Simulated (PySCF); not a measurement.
## A study: C$_{2}$HF$_{3}$, SMILES `FC(F)=CF`

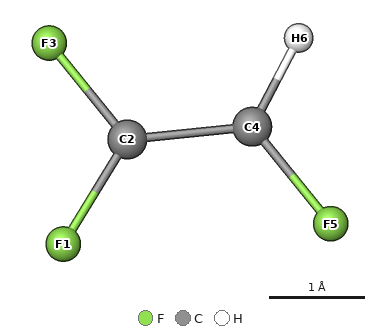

The molecule, with its atoms numbered as below. No frequency check shows the geometry to be a minimum.

Coordinates in Å:

```
F1       0.6788    1.2589    0.0000
C2       0.4241   -0.0353    0.0000
F3       1.5466   -0.7383    0.0000
C4      -0.7669   -0.6110    0.0000
F5      -1.8963    0.0970    0.0000
H6      -0.9050   -1.6803    0.0000
```

## 1. Bonding charge

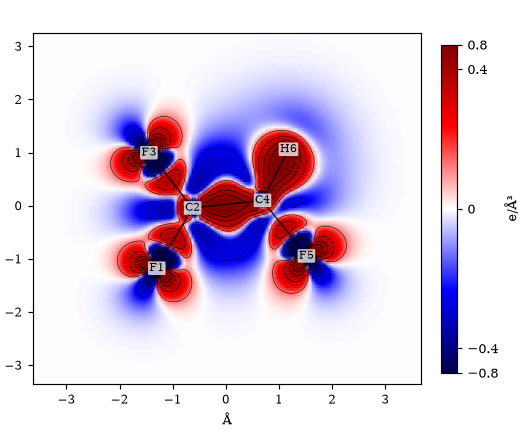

Deformation density (molecule less spherical, spin-averaged free atoms) in the molecular plane; colour scale in e/Å³, logarithmic beyond ±0.1; red: gain, blue: loss.

Method: ωB97X/def2-TZVP; geometry: GFN2-xTB; program: PySCF.

**Describe the bonding that the map shows.**

C4–H6: +0.84 e/Å³ at the bond critical point (bond length 1.08 Å, Mayer order 1.0). C2–C4: +0.82 e/Å³ at the bond critical point (bond length 1.32 Å, Mayer order 1.8). F1–C2: +0.12 e/Å³ at the bond critical point (bond length 1.32 Å, Mayer order 1.1). C2–F3: +0.11 e/Å³ at the bond critical point (bond length 1.32 Å, Mayer order 1.1); up to 0.6 Å beside the axis the gain reaches +0.36 e/Å³. C4–F5: +0.03 e/Å³ at the bond critical point (bond length 1.33 Å, Mayer order 1.0); up to 0.6 Å beside the axis the gain reaches +0.31 e/Å³. In all, 1.4 electrons gather in the regions of gain relative to the promolecule. A small or negative value marks a very polar bond, one between electron-rich atoms, whose free-atom densities already overlap strongly, a long bond to a heavier atom, or a closed-shell contact such as a hydrogen bond.

**Where do the Hirshfeld charges lie?**

The highest Hirshfeld charge is on C2 (+0.15 e), the lowest on F5 (−0.08 e).

```json
{"atom": "F1", "charge (e)": "−0.06"}
{"atom": "C2", "charge (e)": "+0.15"}
{"atom": "F3", "charge (e)": "−0.07"}
{"atom": "C4", "charge (e)": "−0.01"}
{"atom": "F5", "charge (e)": "−0.08"}
{"atom": "H6", "charge (e)": "+0.07"}
```

## 2. Bond critical points

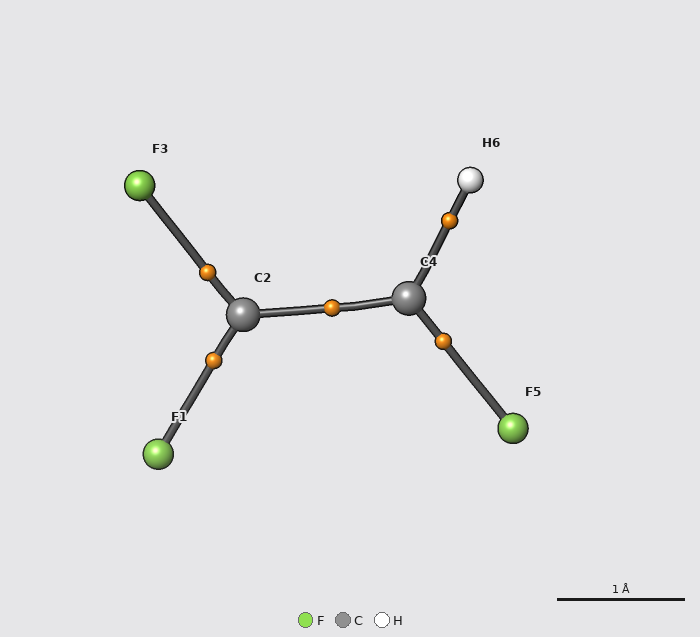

Molecular graph of the electron density (QTAIM): bond paths, bond critical points (orange), ring points (yellow, if any); weak paths are dashed.

**How many critical points of each kind are there, and does the count close?**

6 nuclei, 5 bond, 0 ring and 0 cage critical points: 6 − 5 + 0 − 0 = 1, as the Poincaré–Hopf relation requires.

**Give the properties at the bond critical points.**

| bond | length (Å) | ρ (a.u.) | ∇²ρ (a.u.) | ε | H (a.u.) |
| --- | --- | --- | --- | --- | --- |
| C2–C4 | 1.323 | 0.360 | −1.11 | 0.76 | −0.441 |
| C4–H6 | 1.078 | 0.294 | −1.09 | 0.07 | −0.305 |
| F1–C2 | 1.319 | 0.289 | −0.14 | 0.20 | −0.458 |
| C2–F3 | 1.324 | 0.286 | −0.16 | 0.21 | −0.450 |
| C4–F5 | 1.333 | 0.272 | +0.02 | 0.07 | −0.418 |

**What kind of interaction is C4–H6?**

Shared-shell (covalent): ρ = 0.294, ∇²ρ = −1.09, H = −0.305 a.u.

## 3. Electrostatic potential

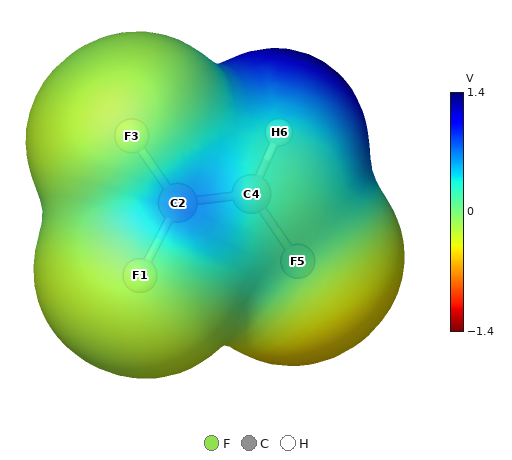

Electrostatic potential on the surface of electron density 0.001 a.u.

**Where are the extremes of the potential on the surface?**

Highest: 1.35 V, 1.3 Å from H6. Further maxima include 0.71 V, near C2 (1.82 Å), F1 (1.93 Å) and F3 (1.95 Å), and at like points elsewhere; −0.11 V, 1.6 Å from F3. Lowest: −0.52 V, 1.6 Å from F5. Further minima include −0.27 V, 1.6 Å from F1; −0.26 V, 1.7 Å from F3. The surface is sampled at points, so like sites can differ by a few per cent and only the strongest of them is named.

## 4. In an electric field

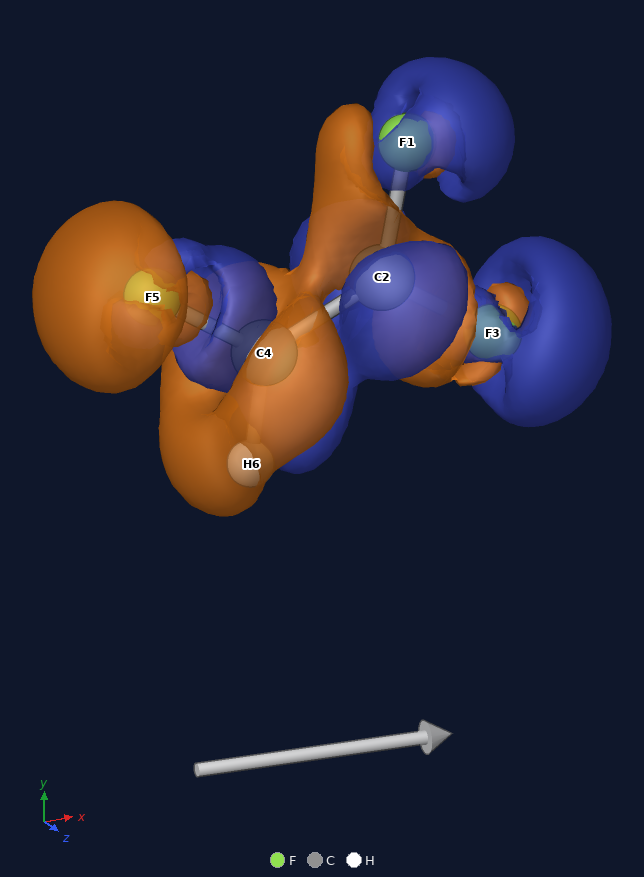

Change of the electron density in a uniform field of 0.21 V/Å along +x (arrow), surfaces at ±0.0015 e/Å³ (orange: gain, blue: loss).

Method: ωB97X/def2-TZVP; geometry: GFN2-xTB; program: PySCF. A basis without diffuse functions makes polarisabilities too small.

**How large is the response?**

The induced dipole is 0.35 D (along the field); α along this axis, from the fields in both directions, is 34 bohr³ (5.0 Å³).

**Which atoms gain and lose the most charge?**

Electrons gather most on F5 (Hirshfeld charge changes by −0.010 e) and leave F3 most (+0.010 e); 0.035 electrons are displaced in all.

## 5. Removing or adding an electron

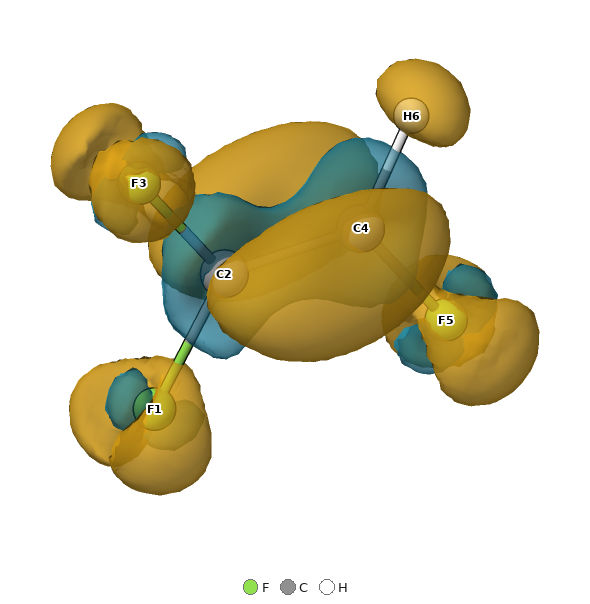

Fukui function f⁻ = ρ(N) − ρ(N−1) at fixed geometry, surfaces at ±0.04 e/Å³ (yellow positive, teal negative).

PySCF calculation, ωB97X/def2-TZVP, gas phase; geometry: GFN2-xTB.

**On which atoms does the density change most on removal of an electron?**

f⁻ (Hirshfeld-condensed) is largest on C4 (0.25), C2 (0.22) and F5 (0.16); the vertical ionisation energy is 10.31 eV (the stability of the cation's solution wasn't checked). Condensed values hint at sites of electrophilic attack but needn't mark the atom that reacts. Shares this close don't rank the sites. Orbital relaxation makes it negative in places (0.16 e in all).

Run times: 3 timed runs behind this (inputs of 6 atoms) took 8.7 to 21 s of wall time each, on one thread of Intel Xeon 6975P-C (Granite Rapids). The hosts were shared, so the times are rough.
